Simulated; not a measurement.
## Electronic structure of CH6NPSi in real space

Input file:

```
crystal:
  periodic: [false, false, false]
  atoms:
    - {symbol: C, position_ang: [-0.607815, 1.776341, 0.451081]}
    - {symbol: N, position_ang: [0.431556, 1.573562, -0.233779]}
    - {symbol: P, position_ang: [1.446145, 0.199723, -0.052960]}
    - {symbol: Si, position_ang: [0.021583, -1.561031, -0.069694]}
    - {symbol: H, position_ang: [-1.034345, 1.062945, 1.169540]}
    - {symbol: H, position_ang: [-1.138697, 2.723585, 0.337326]}
    - {symbol: H, position_ang: [1.802233, 0.062359, -1.417972]}
    - {symbol: H, position_ang: [-0.602007, -1.720484, 1.270549]}
    - {symbol: H, position_ang: [-1.059556, -1.392950, -1.077542]}
    - {symbol: H, position_ang: [0.824103, -2.775050, -0.373848]}
basis:
  gaussian: {orbitals: def2-TZVPP}
hamiltonian: {xc: pbe0, dispersion: d4}
output: {orbitals: {seedname: orbitals}}
```

Run with:

```sh
dft run in.yaml --threads 2 --pin off --events-out ev --progress --plain --max-ram 4352MiB
```

Geometry: PBE0-D4/def2-TZVP.

The calculation used RKS PBE0-D4/def2-TZVPP.

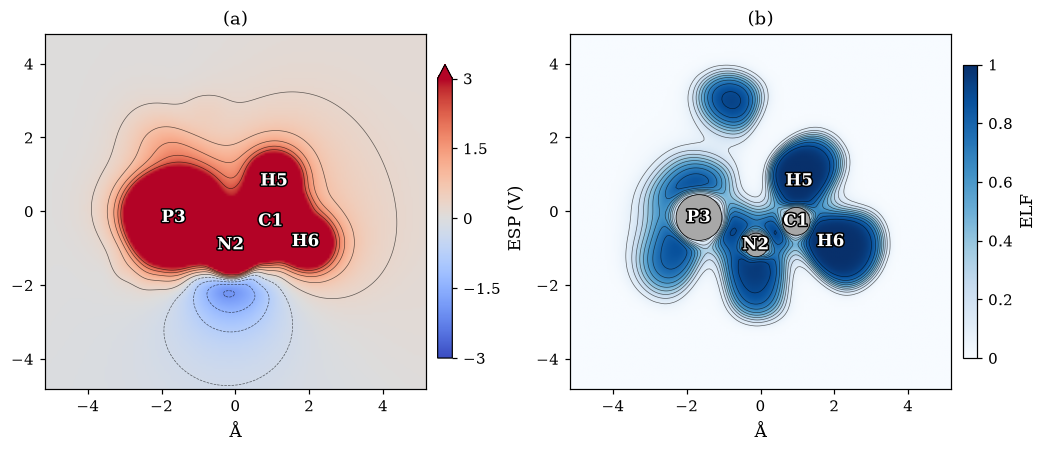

Figure 1. (a) molecular electrostatic potential; (b) electron localisation function on the plane of atoms C1, N2 and P3. Grey discs cover the atomic cores in the ELF map.

Read the bonding off the picture.

The plane passes through C, N, P and H nuclei. C–N (1.26 Å): the ELF peaks at about 0.90 between the atoms: a multiple bond. P–N (1.72 Å): the ELF peaks at about 0.90 between the atoms, as expected for a shared but strongly polarised pair. C–H (1.09 Å): the ELF climbs to about 1 towards the hydrogen, as it does in any bond to H; a covalent bond by its length. The ELF also peaks beside N2, away from the bonds: lone-pair regions. In this plane, outside the dense part of the molecule, the potential is most negative (−2.0 V) near N2.

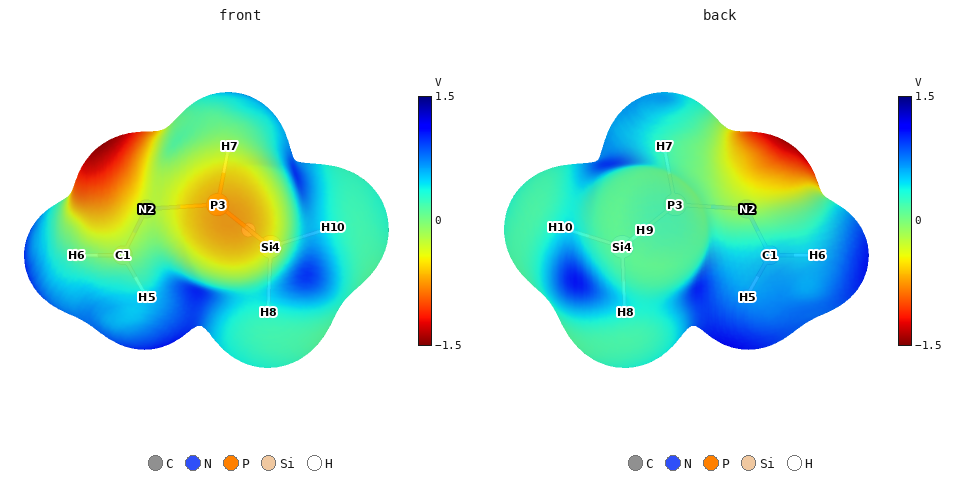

Figure 2. The electrostatic potential painted on the density surface at 0.002 e/bohr³, seen from the front and from behind; the colour scale runs from red (negative) to blue (positive).

Where is the surface potential most negative and most positive?

The most negative region (about −1.4 V) lies over N2, the most positive (about +1.1 V) over Si4, H5 and H6. N2 is a likely acceptor of a hydrogen bond.

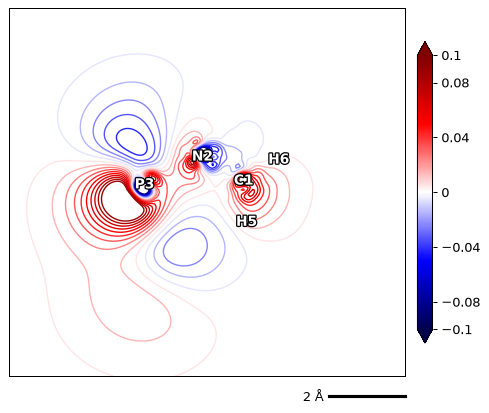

Figure 3. The LUMO on the plane of atoms N2, C1 and H5 (values in Å⁻³ᐟ²; the overall sign is arbitrary).

Where does this orbital lie, and at what energy?

It lies mainly on C1 (about 35 %), N2 (about 30 %), P3 (about 10 %) and Si4 (about 10 %); π-antibonding (π*) across C1–N2. Its energy is −1.06 eV.

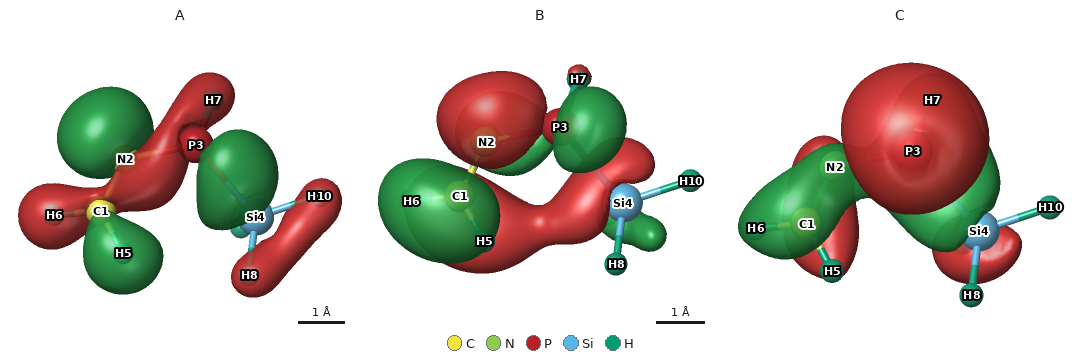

Figure 4. Three frontier orbitals at ±0.08 Å⁻³ᐟ² (green and red are the two phases), in no order.

Order the three orbitals by energy and name them.

A is the HOMO−1 (−7.36 eV). By Hirshfeld shares it lies mainly on N2 (about 50 %), P3 (about 15 %), C1 (about 10 %), Si4 (about 10 %) and H5 (about 5 %). C is the HOMO (−7.06 eV). It lies mainly on P3 (about 60 %), C1 (about 10 %), Si4 (about 10 %) and N2 (about 10 %). B is the LUMO (−1.06 eV). By Hirshfeld shares it lies mainly on C1 (about 35 %), N2 (about 30 %), P3 (about 10 %) and Si4 (about 10 %); π-antibonding (π*) across C1–N2.

What is the HOMO–LUMO gap?

6.00 eV between the orbital energies.

Cost: the PBE0-D4/def2-TZVPP single point behind this (10 atoms in its input) took 19 s (wall time) on 2 threads of AMD EPYC. The host was shared with other jobs. The program was a development build.
